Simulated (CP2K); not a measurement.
# 4-methoxypyridine: C 1s absorption

The C K edge of one free molecule of 4-methoxypyridine (C₆H₇NO), computed by linear-response time-dependent DFT in CP2K (PBE with 45 % exact exchange, aug-cc-pVDZ basis) at a relaxed geometry; the core level is corrected by the GW2X method. Each line is drawn as a Gaussian of 0.4 eV full width. Dashed lines mark the ionisation thresholds.

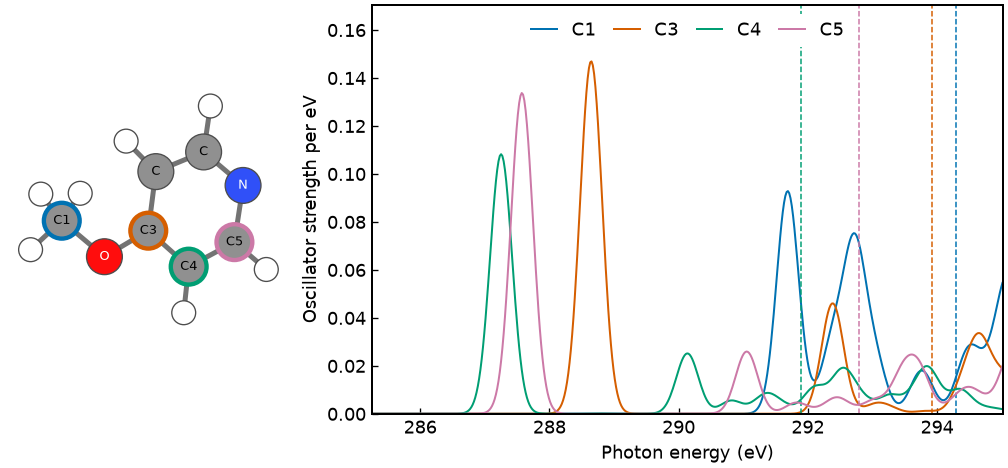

## Exercises

1. Which C atom has its first maximum at the lowest photon energy?
2. How far apart are the first maxima of C4 and C1?

## Answers

1. C4 (bonded to two C and H), at 287.3 eV.
2. 4.4 eV.

The level of C1 is the deepest: its ionisation energy, 294.3 eV, exceeds that of C4 by 2.4 eV. C4 and C5 stand for several atoms each with the same bonds; the curves are for one atom. C 1s lines computed in this way lie anywhere from about right to 2.5 eV too high, depending on the molecule; vibrations are left out. Above the threshold the continuum is cut into single lines by the finite basis, so their positions mean little.

Run time: 56 s on 2 threads of Arm Neoverse V2, shared host (CP2K, core-level spectrum, PBEh(45%), all-electron, C6H7NO, 15 atoms, basis aug-cc-pVDZ).
